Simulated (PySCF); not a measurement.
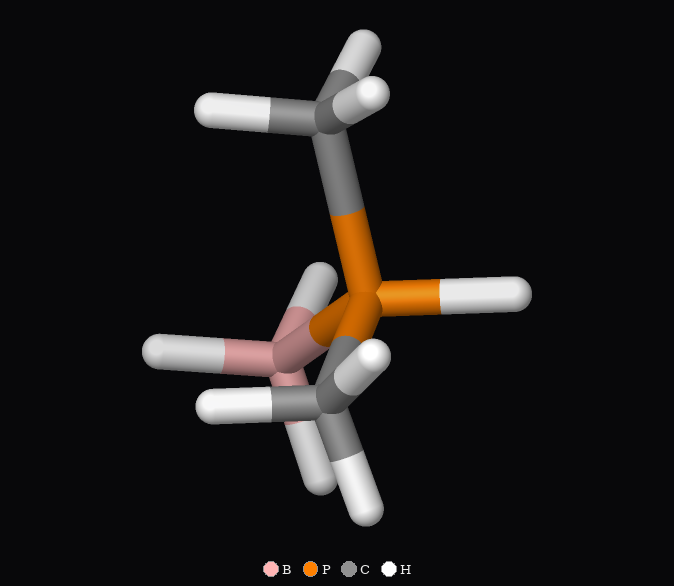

Computed geometry: GFN2-xTB optimisation. No frequency run is at hand to confirm it as a minimum. Level of theory: CAM-B3LYP/def2-SVPD, gas phase (PySCF 2.14.0). Excitations: vertical, linear response.

### Estimate the dipole moment.

4.93 D.

### What is the HOMO energy (Kohn–Sham orbital)?

−9.66 eV.

### Give the HOMO–LUMO gap at this level.

10.57 eV.

### Estimate the mean static polarisability.

69.4 bohr³.

The geometry is semi-empirical. Around B, P such bond lengths and angles can be off by a tenth of an ångström or more and by several degrees, and values that hang on the shape move with them.

Time and hardware: the TDDFT CAM-B3LYP/def2-SVPD run behind this (14 atoms in its input) took 50 s of wall time on one thread (processor not recorded).
